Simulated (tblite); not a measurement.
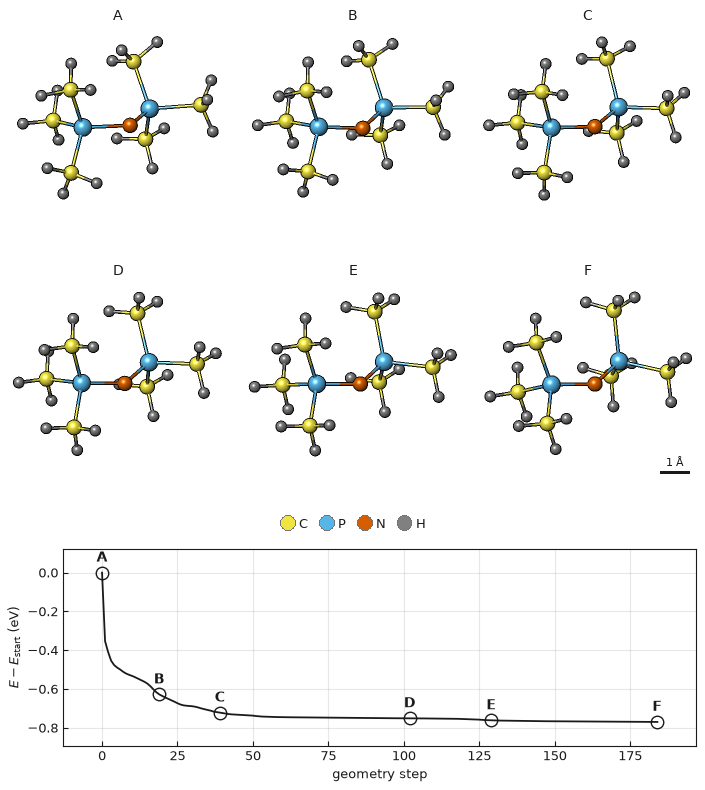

Frames of a relaxation of C$_{6}$H$_{18}$NP$_{2}$ (charge +1), marked on the history of the run. The picture is a ball-and-stick view, seen at a tilt.

These are results of tblite 0.8.0, GFN2-xTB geometry optimisation, gas phase, not measurements. 

### Describe the path.

Over 184 geometry steps the energy falls by 0.770 eV. The atom that moves furthest after the best rigid fit is an H atom (1.03 Å). Largest moves by element: H 1.03 Å, C 0.73 Å, N 0.31 Å, P 0.14 Å. Some distances before and after: N–P 1.716 → 1.608 Å, N–P 1.558 → 1.609 Å, C–P 1.852 → 1.806 Å, C–H 1.128 → 1.088 Å. Bond angles that change, for instance: P–N–P 127.4° → 134.6°, C–P–N 111.2° → 104.8°, C–P–C 113.4° → 107.0°. Among other motions, groups turn about N–P by about 35°, C–P by about 35°, C–P by about 30°. From step 0 to 19: an H atom moves most (0.37 Å), energy −0.628 eV. From step 19 to 39: an H atom moves most (0.38 Å), energy −0.094 eV. From step 39 to 102: an H atom moves most (0.34 Å), energy −0.029 eV. From step 102 to 129: an H atom moves most (0.36 Å), energy −0.010 eV. From step 129 to 184: H atoms move most (0.37 Å), energy −0.008 eV.

The GFN2-xTB geometry optimisation behind this (27 atoms in its input) needed 2 s of wall time on one thread of AMD EPYC 9R14, with a peak memory of 0.18 GiB. The host was shared with other jobs, which can slow a run.
